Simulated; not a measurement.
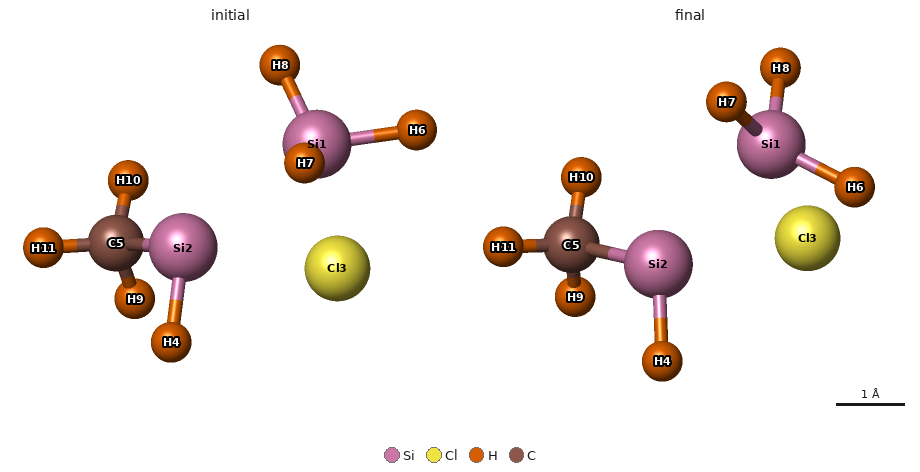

The structure of CH7ClSi2 before (left) and after (right) a constrained relaxation, at one scale.

A ball-and-stick model, seen from a free direction.

The reaction that was planned forms Si1–Cl3 and breaks Si1–Si2, Si2–Cl3 (atoms numbered from 1 in input order).

These are results of RKS PBE0-D4/def2-SVP, not measurements. Settings: held fixed: the distance between atoms 1 (Si) and 3 (Cl), the distance between atoms 1 (Si) and 2 (Si), the distance between atoms 2 (Si) and 3 (Cl), counting from 1; force threshold 0.08 eV/Å; at most 120 steps.

Summarise the run.

The optimiser took 12 steps. The atom that moves furthest after the best rigid fit is H6 (1.10 Å). Largest moves by element: H 1.10 Å, Cl 0.58 Å, Si 0.39 Å, C 0.13 Å. Some distances before and after: Si1–H7 1.467 → 1.513 Å, Si2–C5 1.910 → 1.865 Å, Si1–H8 1.462 → 1.488 Å, Si2–H4 1.476 → 1.494 Å. Among the angles between lasting bonds that change: H7–Si1–H8 124.3° → 103.9°, H6–Si1–H8 103.5° → 118.9°, H4–Si2–C5 102.8° → 112.0°. The run took roughly 70 core-seconds on a shared host.
